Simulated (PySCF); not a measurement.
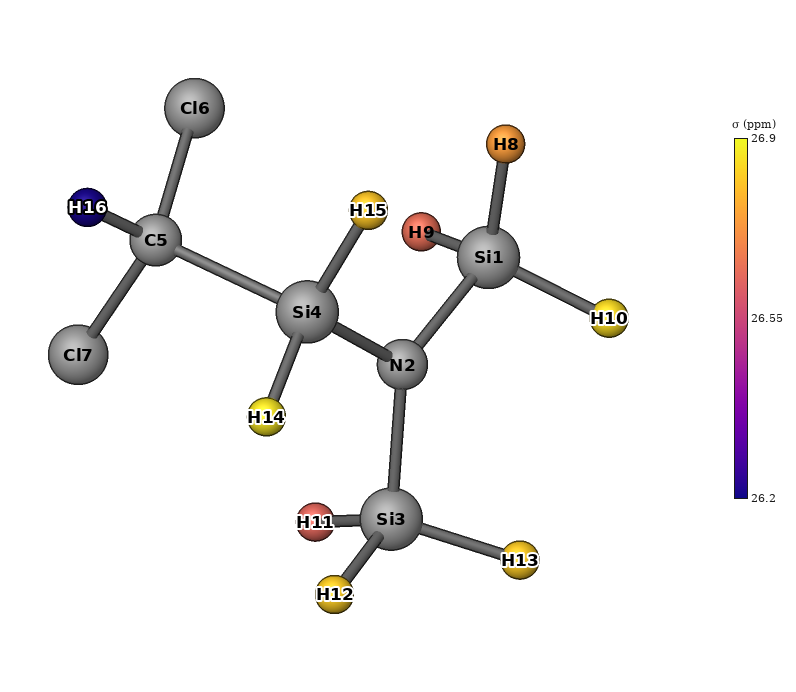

Atoms are coloured by their isotropic NMR shieldings (H only, the others grey). The geometry was computed by an optimisation with GFN2-xTB. No frequency run is at hand to confirm it as a minimum. Properties computed with GIAO PBE0/pcSseg-1 NMR shielding, non-relativistic, gas phase (PySCF 2.14.0).

Give the isotropic NMR shieldings of the H atoms atom by atom.

| atom | σ (ppm) |
| --- | --- |
| H8 | 26.74 |
| H9 | 26.65 |
| H10 | 26.85 |
| H11 | 26.63 |
| H12 | 26.83 |
| H13 | 26.82 |
| H14 | 26.87 |
| H15 | 26.82 |
| H16 | 26.21 |

The geometry is semi-empirical. Around Si such bond lengths and angles can be off by a tenth of an ångström or more and by several degrees, and values that hang on the shape move with them.

Run time: the PBE0/pcSseg-1 NMR shielding run behind this (16 atoms in its input) took 68 s on one thread of Arm Neoverse N1, with a peak memory of 0.91 GiB. The host was shared with other jobs, which can slow a run.
